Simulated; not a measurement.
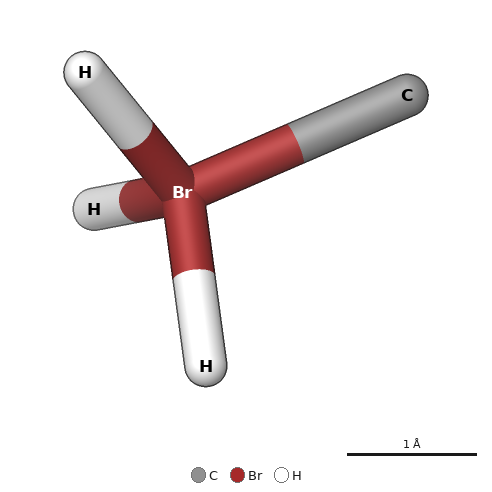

Starting geometry of the run.

Input file:

```yaml
crystal:
  periodic: [false, false, false]
  atoms:
    - {symbol: C, position_ang: [1.001092, -1.164439, -0.833211]}
    - {symbol: Br, position_ang: [-0.106267, 0.123601, 0.088446]}
    - {symbol: H, position_ang: [0.759558, 1.305506, 0.453886]}
    - {symbol: H, position_ang: [-0.662410, -0.540512, 1.325281]}
    - {symbol: H, position_ang: [-1.216840, 0.537380, -0.847242]}
basis:
  gaussian: {orbitals: def2-SVP}
hamiltonian: {xc: pbe, dispersion: d4}
relax: {f_tol: 0.03, max_steps: 250}
```

Command:

```sh
dft run in.yaml --threads 2 --pin off --events-out ev --progress --plain --max-ram 4352MiB
```

Result (its end):

```
677 factors; their error is unknown
mean field -71098.70652917 eV, -2612.8292725127 hartree, gradient 4.5e-5 eV, S^2 0.000000; 1 other end points of the search recorded, 0 dependent functions left out
the calculation of the forces begins
reference -71098.70655826 eV, -2612.8292735820 hartree; 22, 22 occupied and 39, 39 virtual orbitals, 677 factors
Total energy: -71098.77438754 eV, -2612.8317662619 hartree
Atom 0 at     1.102276    -1.282066    -0.917312 Å, force    -0.000273     0.000332     0.000256 eV/Å
Atom 1 at     0.125874    -0.146414    -0.104760 Å, force    -0.009761     0.011795     0.008894 eV/Å
Atom 2 at     0.545018     1.355313     0.533301 Å, force    -0.010295    -0.014822    -0.004805 eV/Å
Atom 3 at    -0.747201    -0.322316     1.325176 Å, force     0.007029     0.007736    -0.015394 eV/Å
Atom 4 at    -1.250833     0.657020    -0.649245 Å, force     0.013299    -0.005041     0.011050 eV/Å
Dipole moment:    -0.318048     0.369797     0.264456 e Å
```

The run behind this (5 atoms in its input) needed 7 s (wall time) on 2 threads of Arm Neoverse V1. The host was shared, and the program was a development build.
